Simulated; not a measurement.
# Structural relaxation of HfO2, the end x = 0 of the tetragonal HfO2 with Si on Hf sites line (96 atoms), part 4 of 4

How does HfO2, the end x = 0 of the tetragonal HfO2 with Si on Hf sites line (96 atoms) relax, and what do bonds, charges and levels look like afterwards?

Kohn-Sham DFT, PBE, PAW (set soft_2), plane waves.

The cell: 32 Hf and 64 O. The host structure and its lattice constant were typed by rule, without a check against the phase diagram. Spin–orbit coupling is left out.

So far. Step 6 (K-mesh 3×3×2): Forces differ from those of the single point at the relaxed geometry by 0.025 meV/Å r.m.s. Step 7 (Coarser k-mesh (Γ alone)): Forces differ from those of the single point at the relaxed geometry by 24 meV/Å r.m.s.; the energy by +7.3 meV/atom, the pressure by +0.13 GPa and the gap by -0.0094 eV.

### Step 8. Functional HSE06

HSE06 mixes in a quarter of exact exchange at short range, which counters self-interaction, at a higher cost.

This step: Kohn-Sham DFT, HSE06, PAW (set soft_2), plane waves.

Input file input.yaml:

```yaml
crystal:
  lattice:
    - [10.19486, 6.0e-05, 0.00452]
    - [6.0e-05, 10.19488, 0.0013]
    - [0.00466, 0.00134, 10.5289]
  atoms:
    [... the 96 atom lines of step 5 ...]
kpoints:
  mp_grid: { grid: [1, 1, 1] }
hamiltonian:
  xc: hse06
scf:
  occupations: { method: fermi_dirac, width: 0.025 }
output:
  forces: true
  stress: true
  populations: true
  dos:
    method: { smearing: { sigma: 0.08 } }
    de: 0.05
    projected: { site_lists: { Hf: [Hf], O: [O] } }
  eigenvalues: true
```

The run is started by

```console
dft run input.yaml --threads 5 --pin off --max-ram 76800MiB --backend cuda --events-out ev --progress --plain --runs-dir out
```

Numbers of over 12 decimals in the logs are rounded to 6 here.

What it wrote:

```text
Warning: output.stress: scf.convergence.dr2_threshold = 1e-7 eV (the SCF's general default) is looser than the 1.6e-9 eV advised for a printed stress (1e-10 eV for each atom of the cell: 96, of which 16 are counted). What an SCF threshold leaves in a stress goes as its square root, and in the free energy as the threshold itself, and one threshold admits the most on a small cell: [...]
Warning: output.stress: scf.exx.energy_threshold = 1e-6 eV is looser than the 1.6e-7 eV advised for a stress under a hybrid functional (1e-8 eV for each atom of the cell: 96, of which 16 are counted). Every SCF of the exchange loop can meet its threshold on dr2 while the loop round them stops early: [...]
exact exchange: scf.exx.singularity resolves to wigner_seitz, which cuts the screened interaction at the faces of the exchange supercell's Wigner-Seitz cell, so that each pair interacts once, at the shortest of its separations (the periodic images that this leaves out come, [...]
[...]
GPU FFT provider: cuFFT
GPU libraries: cuBLAS 13.8.2, cuFFT 12.4.0, cuSOLVER 12.3.4
Crystal: 96 atoms, lattice volume = 1094.325 Å³
Basis set: ecut = 420 eV, 21375 PW (Γ), exchange–correlation on 144×144×144 points (8 copies of the dense FFT grid, shifted against one another)
Bands: 730, of which v1, the nominal top of the filled ones, is band 608 counted from 1 (607 counted from 0)
Symmetry: 1 space group operations
[...]
k-points: 1
[...]
GPU buffer pool allocated for 373248 grid points (all kernels)
[...]
SCF iter   1: F=—  HF=-539568.019262 eV  |F-HF|=—  |Δ(HF+E_count)|=         —  Δρ=2.98e-3  dr2=2.77e-2  ethr=1.77e-3  ⟨swp⟩=7.0  Hψ=2864  notcnv=0
[...]
SCF iter   3: F=-539568.063728 eV  HF=-539568.062825 eV  |F-HF|=9.03e-4  |Δ(HF+E_count)|=   4.57e-3  Δρ=5.41e-4  dr2=8.20e-4  ethr=4.44e-7  ⟨swp⟩=20.0  Hψ=1829  notcnv=1  defer=2
SCF 1 stopped early in 3 iterations: F = -539568.063728 eV  dr2 = 8.20e-4
[...]
GPU FFT provider: cuFFT
GPU libraries: cuBLAS 13.8.2, cuFFT 12.4.0, cuSOLVER 12.3.4
[...]
GPU buffer pool allocated for 373248 grid points (all kernels)
[...]
Exchange kernel: α = 0.2500, screened, ω = 0.2079 Å⁻¹, Wigner–Seitz truncation, v(0) = 919.8885 eV·Å³, q-mesh 1×1×1, nearest image of the exchange supercell L = 10.19 Å, pair-density grid 54×54×54, without the augmentation charges, whose exchange is taken in its separable form (sized by the pseudopotential files, [...]
Frozen-core exchange: fock
SCF iter   1: F=—  HF=-539574.700725 eV  |F-HF|=—  |Δ(HF+E_count)|=         —  Δρ=1.11e-2  dr2=1.50e0  ethr=6.74e-7  ⟨swp⟩=6.0  Hψ=4457  notcnv=0  reapply=1
[...]
SCF iter   7: F=—  HF=-539573.443120 eV  |F-HF|=—  |Δ(HF+E_count)|=   7.50e-3  Δρ=1.93e-4  dr2=5.04e-4  ethr=7.10e-9  ⟨swp⟩=6.0  Hψ=2676  notcnv=0
SCF iter   8: F=-539573.442913 eV  HF=-539573.442942 eV  |F-HF|=2.91e-5  |Δ(HF+E_count)|=   1.78e-4  Δρ=4.37e-5  dr2=4.10e-5  ethr=7.10e-9  ⟨swp⟩=5.0  Hψ=2089  notcnv=0
SCF 2 stopped early in 8 iterations: F = -539573.442913 eV  dr2 = 4.10e-5
  Residual-converged pass: ⟨swp⟩=4.0  Hψ=1998  notcnv=0  max |occ|·‖R‖ = 5.8e-6 eV (tolerance 6.7e-6 eV)  dr2=4.15e-5  dr2_onsite=1.70e-6  max |Δocc| = 0.0e0
[...]
hybrid outer 1: dexx = +6.331e-1 eV, tail = 1.63e-2 eV
GPU FFT provider: cuFFT
GPU libraries: cuBLAS 13.8.2, cuFFT 12.4.0, cuSOLVER 12.3.4
GPU buffer pool allocated for 373248 grid points (all kernels)
[...]
Frozen-core exchange: fock
SCF iter   1: F=—  HF=-539573.411337 eV  |F-HF|=—  |Δ(HF+E_count)|=         —  Δρ=1.33e-4  dr2=1.12e-4  ethr=6.70e-6  ⟨swp⟩=10.0  Hψ=1479  notcnv=0
[...]
SCF iter   8: F=—  HF=-539573.411503 eV  |F-HF|=—  |Δ(HF+E_count)|=   1.25e-7  Δρ=1.12e-6  dr2=1.05e-8  ethr=8.19e-12 (applied; sched 1.00e-12)  ⟨swp⟩=10.0  Hψ=1555  notcnv=0
SCF iter   9: F=-539573.411503 eV  HF=-539573.411503 eV  |F-HF|=5.82e-10  |Δ(HF+E_count)|=   3.03e-9  Δρ=2.72e-7  dr2=9.46e-10  ethr=1.48e-11 (applied; sched 1.00e-12)  ⟨swp⟩=2.0  Hψ=1342  notcnv=0
SCF 3 converged in 9 iterations: F = -539573.411503 eV  dr2 = 9.46e-10
[...]
hybrid outer 2: dexx = +7.329e-5 eV, tail = 1.67e-6 eV, Δε = 8.27e-3 eV (about 2.02e-4 eV left of the loop's levels), ΔF = 7.99e-3 eV/Å (tail 1.67e-3)
GPU FFT provider: cuFFT
GPU libraries: cuBLAS 13.8.2, cuFFT 12.4.0, cuSOLVER 12.3.4
GPU buffer pool allocated for 373248 grid points (all kernels)
[...]
Frozen-core exchange: fock
SCF iter   1: F=—  HF=-539573.411494 eV  |F-HF|=—  |Δ(HF+E_count)|=         —  Δρ=4.11e-6  dr2=1.41e-7  ethr=6.86e-10  ⟨swp⟩=20.0  Hψ=2759  notcnv=2  reapply=1
[...]
SCF iter   3: F=-539573.411494 eV  HF=-539573.411494 eV  |F-HF|=3.03e-9  |Δ(HF+E_count)|=   5.12e-8  Δρ=4.99e-7  dr2=2.73e-9  ethr=8.08e-12 (applied; sched 1.00e-12)  ⟨swp⟩=11.0  Hψ=1430  notcnv=0
SCF 4 converged in 3 iterations: F = -539573.411494 eV  dr2 = 2.73e-9
[...]
hybrid SCF converged: 3 outer / 20 inner (+3 warm-up), last move |dexx| = 5.67e-8 eV, tail = 1.48e-8 eV
Stability not checked: this state was not tested for a lower state beside it, because the functional holds exact exchange (a hybrid, or Hartree-Fock), whose exchange loop this test does not read (fock_operator; see scf.lower_state_search)
Free energy (F): -539573.411494 eV
Frozen-core exchange: fock
[...]
Internal energy: -539573.411494 eV  (E = F + TS)
E sigma→0 (E₀):  -539573.411494 eV
Fermi energy:    16.461401 eV
[...]
Σ components = -539573.411494   (vs F -539573.411494, Δ=0.00e0)
--- Forces (eV/Å), atoms counted from 1 ---
  atom   1  Hf    -0.00023765    -0.00122906     0.00009053
  atom   2  Hf     0.00015735    -0.00074521     0.00036713
  atom   3  O     -0.00166149    -0.00176860     0.08638773
  atom   4  O     -0.00234714     0.00287132     0.08626679
[...]
atom  96  O     -0.00281314     0.00411995    -0.08593399
  max |Σ_I F_I| component: 4.96e-6 eV/Å
--- Stress (GPa, compression-positive) ---
       -5.983706       0.000022       0.003795
        0.000022      -5.984354       0.001178
        0.003795       0.001178      -5.396337
  P = ⅓ Tr σ = -5.7881 GPa (-57.881 kbar)
--- Band table (eV) ---
[...]
--- Löwdin populations: 96 sites ---
  site symbol       q [e]
     0     Hf     24.4003
     1     Hf     24.4004
     2      O      6.7459
[...]
95      O      6.7460
  spilling = 0.002832 (of n_electrons = 1216.000000)
```

The job ended after 73 s (1 × NVIDIA H100 80GB HBM3 with 5 threads of AMD EPYC 7R13 (Zen 3), shared host; peak memory 5.3 GiB; 4.3 min of CPU time).

That memory is the host's; the program planned up to 5.8 GiB on the GPU.

The program notes that the exchange threshold is loose for the stress and the SCF threshold is loose for the stress.

Geometry and reference: those of the coarser k-mesh.

Forces differ from the reference by 17 meV/Å r.m.s.; the pressure by -5.9 GPa and the gap by +1.6 eV.

Read from the output:

- free energy: -539573.4115 eV
- free energy per atom: -5620.5564 eV/atom
- SCF cycles: 23
- pressure: -5.788 GPa
- r.m.s. force component: 0.04109 eV/Å
- longest force: 0.08865 eV/Å
- Fermi energy: 16.46 eV
- gap (highest filled to lowest empty level): 6.306 eV
- spilling of the projection: 0.002832

Length of the force by element:

| element | coordination | atoms | mean length of the force (eV/Å) | spread | least | most |
| --- | --- | --- | --- | --- | --- | --- |
| Hf | all | 32 | 0.0015 | 5.0e-4 | 5.0e-4 | 0.0027 |
| O | all | 64 | 0.0872 | 7.0e-4 | 0.0849 | 0.0887 |

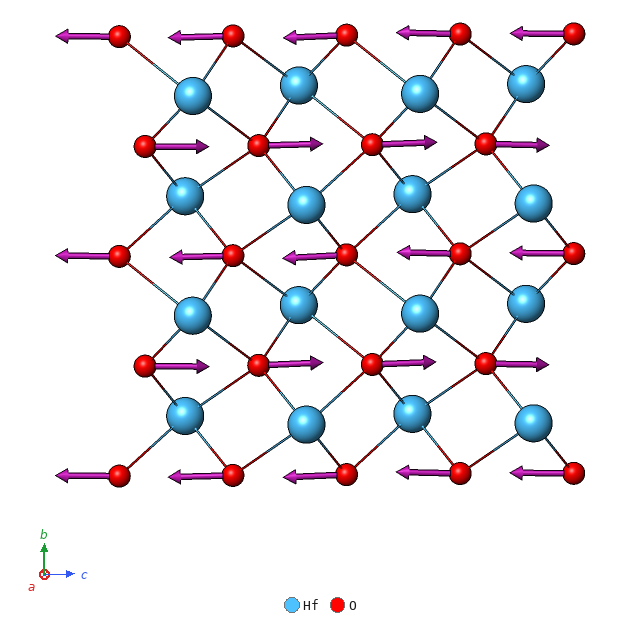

Forces as arrows; the longest in the cell is 0.0887 eV/Å. Drawn is a slice 4 Å thick, seen along the normal of the bc plane.

Löwdin charges by element (they lack the spilled electrons, 0.036 e an atom on average):

| element | coordination | atoms | mean charge (e) | spread | least | most |
| --- | --- | --- | --- | --- | --- | --- |
| Hf | all | 32 | 1.60 | 1.0e-4 | 1.60 | 1.60 |
| O | all | 64 | -0.746 | 1.0e-4 | -0.746 | -0.746 |

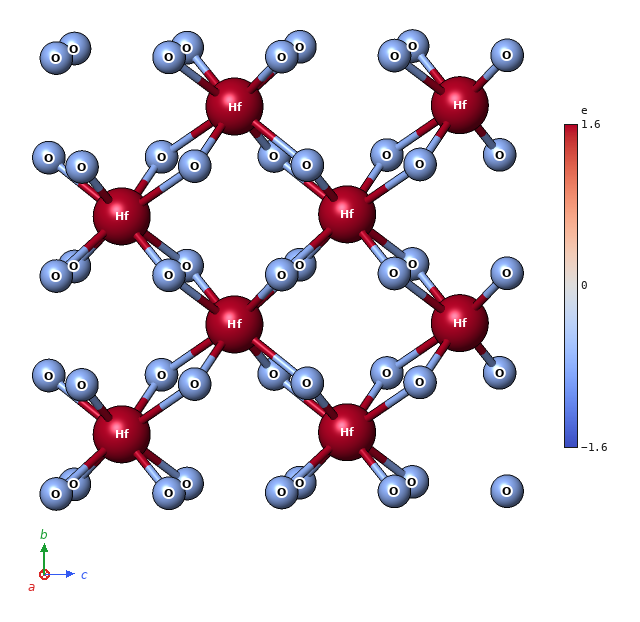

Atoms coloured by Löwdin charge. Drawn is a slice 4 Å thick, seen along the normal of the bc plane. Bonds to atoms that aren't drawn are left out.

Density of states as counts of states in windows of 1 eV (from the Fermi level), total and the larger projections:

| from (eV) | to (eV) | total | O p | Hf d | Hf f |
| --- | --- | --- | --- | --- | --- |
| -18 | -17 | 0.0 | 0.0 | 0.0 | 0.0 |
| -17 | -16 | 317.8 | 0.7 | 0.1 | 316.5 |
| -16 | -15 | 130.3 | 0.2 | 0.1 | 129.3 |
| -15 | -10 | 0.0 | 0.0 | 0.0 | 0.0 |
| -10 | -9 | 2.6 | 1.7 | 0.6 | 0.0 |
| -9 | -8 | 13.3 | 9.6 | 2.4 | 0.0 |
| -8 | -7 | 86.7 | 63.4 | 20.0 | 0.1 |
| -7 | -6 | 59.9 | 46.4 | 8.9 | 0.2 |
| -6 | -5 | 85.4 | 73.2 | 8.5 | 0.2 |
| -5 | -4 | 62.4 | 54.5 | 5.7 | 0.2 |
| -4 | -3 | 73.7 | 68.5 | 3.6 | 0.2 |
| -3 | 3 | 0.0 | 0.0 | 0.0 | 0.0 |
| 3 | 4 | 37.6 | 1.8 | 33.9 | 0.0 |
| 4 | 5 | 92.3 | 11.3 | 75.7 | 0.0 |

Between -26 and -18 eV lie 128 more states.

The stored curve holds about 960 of the 1216 electrons; the rest, give or take the few that broadening carries across the Fermi level, lie in deeper levels below its range.

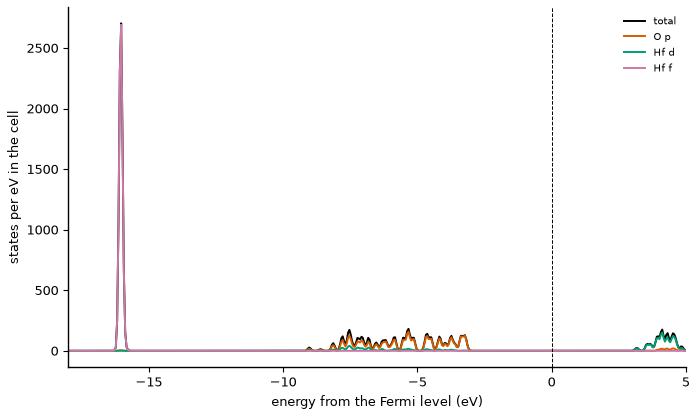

Total and projected density of states, with the broadening of the input.

The levels nearest the highest filled one (over half full), pooled over k-points and spins:

| level less the highest filled one (eV) | occupation |
| --- | --- |
| -0.0743 | 2 |
| -0.0743 | 2 |
| -0.0713 | 2 |
| -0.0712 | 2 |
| -2.0e-4 | 2 |
| 0 | 2 |
| 6.31 | 0 |
| 6.36 | 0 |
| 6.71 | 0 |
| 6.71 | 0 |
| 6.71 | 0 |
| 6.71 | 0 |

### Step 9. Functional r2SCAN (500 eV)

The meta-GGA r2SCAN uses the kinetic energy density as well as the density and its gradient. Besides, the cutoff goes from 420 to 500 eV.

This step: Kohn-Sham DFT, r2SCAN, PAW (set soft_2), plane waves.

input.yaml, as its differences from that of step 8:

```diff
@@ -8,5 +8,5 @@
 kpoints:
-  mp_grid: { grid: [1, 1, 1] }
+  mp_grid: { grid: [2, 2, 2] }
 hamiltonian:
-  xc: hse06
+  xc: r2scan
 scf:
```

What it wrote:

```text
[...]
GPU FFT provider: cuFFT
GPU libraries: cuBLAS 13.8.2, cuFFT 12.4.0, cuSOLVER 12.3.4
Crystal: 96 atoms, lattice volume = 1094.325 Å³
Basis set: ecut = 500 eV, 27825 PW (Γ), exchange–correlation on 300×300×320 points (64 copies of the dense FFT grid, shifted against one another)
Bands: 730, of which v1, the nominal top of the filled ones, is band 608 counted from 1 (607 counted from 0)
Symmetry: 1 space group operations
[...]
k-points: 8
[...]
GPU buffer pool allocated for 450000 grid points (all kernels)
[...]
SCF iter   1: F=—  HF=-540039.146175 eV  |F-HF|=—  |Δ(HF+E_count)|=         —  Δρ=1.05e-2  dr2=1.01e0  dr2_τ=6.64e0  ethr=1.77e-3  ⟨swp⟩=5.9  Hψ=18015  notcnv=0  defer=318
[...]
SCF iter   8: F=—  HF=-540040.777625 eV  |F-HF|=—  |Δ(HF+E_count)|=   3.23e-7  Δρ=3.68e-6  dr2=1.35e-7  dr2_τ=2.55e-8  ethr=8.22e-12  ⟨swp⟩=10.9  Hψ=27512  notcnv=0
SCF iter   9: F=-540040.777624 eV  HF=-540040.777624 eV  |F-HF|=4.19e-9  |Δ(HF+E_count)|=   2.17e-7  Δρ=1.24e-6  dr2=1.38e-8  dr2_τ=2.21e-9  ethr=8.22e-12  ⟨swp⟩=4.4  Hψ=20044  notcnv=0
SCF 1 converged in 9 iterations: F = -540040.777624 eV  dr2 = 1.38e-8
[...]
SCF converged after 9 iterations
Free energy (F): -540040.777624 eV
[...]
Internal energy: -540040.777624 eV  (E = F + TS)
E sigma→0 (E₀):  -540040.777624 eV
Fermi energy:    16.583198 eV
[...]
Σ components = -540040.777624   (vs F -540040.777624, Δ=0.00e0)
--- Forces (eV/Å), atoms counted from 1 ---
  atom   1  Hf     0.00006054    -0.00127838     0.00030892
  atom   2  Hf     0.00017658    -0.00093599     0.00034597
  atom   3  O     -0.00127816    -0.00070771     0.07982195
  atom   4  O     -0.00184145     0.00220318     0.07992194
[...]
atom  96  O     -0.00183138     0.00190820    -0.07955566
  max |Σ_I F_I| component: 3.16e-4 eV/Å
--- Stress (GPa, compression-positive) ---
       -5.934860       0.000053       0.000113
        0.000053      -5.935550       0.000082
        0.000113       0.000082      -5.595374
  P = ⅓ Tr σ = -5.8219 GPa (-58.219 kbar)
--- Band table (eV; the first three rows and the last of 8) ---
[...]
--- Löwdin populations: 96 sites ---
  site symbol       q [e]
     0     Hf     24.4617
     1     Hf     24.4618
     2      O      6.7198
[...]
95      O      6.7198
  spilling = 0.002594 (of n_electrons = 1216.000000)
```

Run time: 14 s. Hardware: 1 × NVIDIA H100 80GB HBM3 with 5 threads; peak memory 3.2 GiB.

That memory is the host's; the program planned up to 22.9 GiB on the GPU.

Geometry and reference: those of the single point at the relaxed geometry.

Forces differ from those of the single point at the relaxed geometry by 38 meV/Å r.m.s.; the pressure by -5.8 GPa and the gap by +0.53 eV.

### Step 10. Functional PBEsol

PBEsol restores the gradient expansion of exchange for slowly varying densities and usually gives shorter bonds in solids than PBE.

This step: Kohn-Sham DFT, PBEsol, PAW (set soft_2), plane waves.

input.yaml, as its differences from that of step 9:

```diff
@@ -10,3 +10,3 @@
 hamiltonian:
-  xc: r2scan
+  xc: pbesol
 scf:
```

What it wrote:

```text
[...]
GPU FFT provider: cuFFT
GPU libraries: cuBLAS 13.8.2, cuFFT 12.4.0, cuSOLVER 12.3.4
Crystal: 96 atoms, lattice volume = 1094.325 Å³
Basis set: ecut = 420 eV, 21375 PW (Γ), exchange–correlation on 144×144×144 points (8 copies of the dense FFT grid, shifted against one another)
Bands: 730, of which v1, the nominal top of the filled ones, is band 608 counted from 1 (607 counted from 0)
Symmetry: 1 space group operations
[...]
k-points: 8
[...]
GPU buffer pool allocated for 373248 grid points (all kernels)
[...]
SCF iter   1: F=—  HF=-535204.639274 eV  |F-HF|=—  |Δ(HF+E_count)|=         —  Δρ=1.86e-2  dr2=3.11e0  ethr=1.77e-3  ⟨swp⟩=5.6  Hψ=18270  notcnv=0  defer=259
[...]
SCF iter   9: F=—  HF=-535203.871408 eV  |F-HF|=—  |Δ(HF+E_count)|=   7.50e-8  Δρ=3.77e-6  dr2=1.22e-7  ethr=8.22e-12  ⟨swp⟩=4.4  Hψ=18513  notcnv=0
SCF iter  10: F=-535203.871408 eV  HF=-535203.871408 eV  |F-HF|=3.49e-10  |Δ(HF+E_count)|=   3.00e-8  Δρ=4.42e-7  dr2=1.24e-9  ethr=8.22e-12  ⟨swp⟩=2.2  Hψ=18486  notcnv=0
SCF 1 converged in 10 iterations: F = -535203.871408 eV  dr2 = 1.24e-9
[...]
SCF converged after 10 iterations
Free energy (F): -535203.871408 eV
[...]
Internal energy: -535203.871408 eV  (E = F + TS)
E sigma→0 (E₀):  -535203.871408 eV
Fermi energy:    16.489784 eV
[...]
Σ components = -535203.871408   (vs F -535203.871408, Δ=0.00e0)
--- Forces (eV/Å), atoms counted from 1 ---
  atom   1  Hf     0.00068483    -0.00210108     0.00053330
  atom   2  Hf    -0.00137029    -0.00063303     0.00037139
  atom   3  O     -0.00184210    -0.00053059     0.04897507
  atom   4  O     -0.00188564     0.00235340     0.04917197
[...]
atom  96  O     -0.00268525     0.00180380    -0.04879935
  max |Σ_I F_I| component: 8.27e-6 eV/Å
--- Stress (GPa, compression-positive) ---
       -7.558123       0.000006       0.001774
        0.000006      -7.558853       0.000637
        0.001774       0.000637      -7.338113
  P = ⅓ Tr σ = -7.4850 GPa (-74.850 kbar)
--- Band table (eV; the first three rows and the last of 8) ---
[...]
--- Löwdin populations: 96 sites ---
  site symbol       q [e]
     0     Hf     24.5904
     1     Hf     24.5905
     2      O      6.6560
[...]
95      O      6.6560
  spilling = 0.002564 (of n_electrons = 1216.000000)
```

The job ended after 8.5 s (1 × NVIDIA H100 80GB HBM3 with 5 threads; peak memory 2.7 GiB).

That memory is the host's; the program planned up to 20.8 GiB on the GPU.

Geometry and reference: those of the single point at the relaxed geometry.

Forces differ from those of the single point at the relaxed geometry by 23 meV/Å r.m.s.; the pressure by -7.5 GPa and the gap by -0.12 eV.

### Step 11. What each setting buys

Differences are against the single point at the relaxed geometry (Kohn-Sham DFT, PBE, PAW (set soft_2), plane waves), whose r.m.s. force component is 7.2e-4 eV/Å. Energies are set beside the reference only for runs with its functional, potentials and electron count. Times are for 1 × NVIDIA H100 80GB HBM3 with 5 threads of AMD EPYC 7R13 (Zen 3), shared host. The reference's time includes grids, which some other runs skip.

| run | Δ force, r.m.s. (meV/Å) | Δ energy (meV/atom) | Δ pressure (GPa) | Δ gap (eV) | cycles | time | host memory (GiB) | planned on the GPU (GiB) |
| --- | --- | --- | --- | --- | --- | --- | --- | --- |
| reference | - | - | - | - | 8 | 12 s | 2.7 | 21 |
| k-mesh 3×3×2 | 0.025 | -0.0272 | -2.0e-4 | 1.0e-4 | 8 | 14 s | 2.8 | 32 |
| coarser k-mesh (Γ alone) | 24.2 | 7.27 | 0.131 | -0.0094 | 8 | 3.9 s | 1.2 | 4.6 |
| functional r2SCAN (500 eV) | 38.0 | - | -5.82 | 0.535 | 9 | 14 s | 3.2 | 23 |
| functional PBEsol | 23.5 | - | -7.49 | -0.120 | 10 | 8.5 s | 2.7 | 21 |

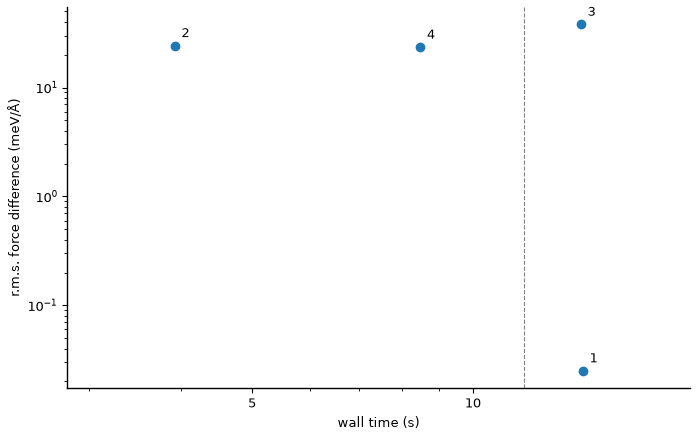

Force difference from the reference against wall time; the dashed line marks the reference's time. Points: 1 k-mesh 3×3×2; 2 coarser k-mesh (Γ alone); 3 functional r2SCAN (500 eV); 4 functional PBEsol.

### Step 12. Summary of results

* energy change in the relaxation: -10.2 meV/atom
* r.m.s. displacement: 0.045 Å
* largest displacement: 0.086 Å
* free energy per atom: -5620.5066 eV/atom
* density: 10.22 g/cm³
* pressure: 0.001741 GPa
* r.m.s. force component: 0.00072 eV/Å
* gap (highest filled to lowest empty level): 4.671 eV
* wall time of the 8 DFT runs: 2.7 min

**Reading.** Relaxation lowers the energy by 10.2 meV/atom and moves atoms by 0.045 Å r.m.s.; the r.m.s. force component goes from 0.37 to 7.2e-4 eV/Å. Displacements are taken in the final cell, so they leave out its strain. By the final cutoffs no bond was broken or made. The cell grew by 1.5 % in volume. From the first step to the last the energy fell by 0.979 eV, across changes of basis, and the largest move was 0.09 Å (O23, with 1 other atom within 2 % of it). The O-Hf bonds go from 2.231 Å (spread 0.154) to 2.245 Å (spread 0.175). Counting bonds as in the table, all Hf atoms have 8 and all O atoms have 4 bonded neighbours. Between filled and empty levels lie 4.67 eV (on the run's k-points); a semilocal functional tends to put such gaps too low.

Among the changes of functional, dispersion, potentials or spin set against this reference, functional r2SCAN (500 eV) moves the forces most, by 38 meV/Å r.m.s.

[Logs are printed without paths, hosts, clocks, repeated set-up lines and the standing remarks that a program may print on its own settings, such as how far it seeks lower states.]

[Hosts, paths, dates, database ids (printed as entryN), source tags and the programs' standing remarks are cut or masked in the printed files.]
